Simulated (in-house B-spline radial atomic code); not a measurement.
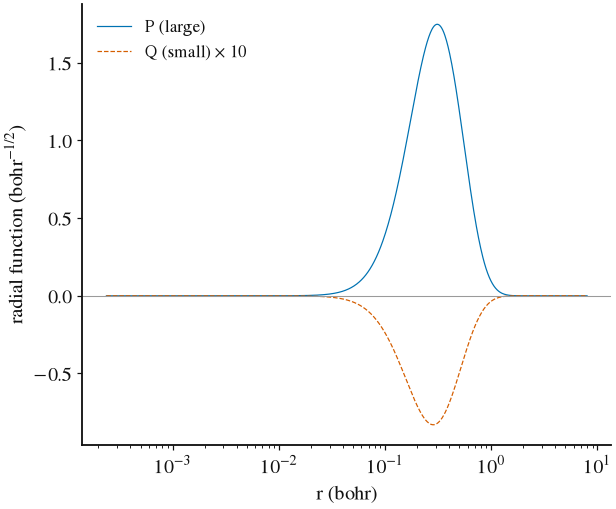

System: the Po³¹⁺ ion, configuration [Kr] 4d9 4f7 8p1 (open shells shared over both j by 2j + 1). The calculation used an in-house B-spline radial code at this level: Dirac-Hartree-Fock, average of configuration, Fermi nucleus, basis-set limit.

The plot shows the large and small radial components of the 4f7/2 spinor.

Q: Read the plot.

Answer: The spinor has κ = −4: the large component has l = 3 and 0 radial nodes, the small one has l = 4. The small component carries 0.21 % of the norm; ⟨r⟩ = 0.369 bohr and the eigenvalue is −1214 eV.

Run time: the calculation behind this took 1.1 s on one thread (processor not recorded).
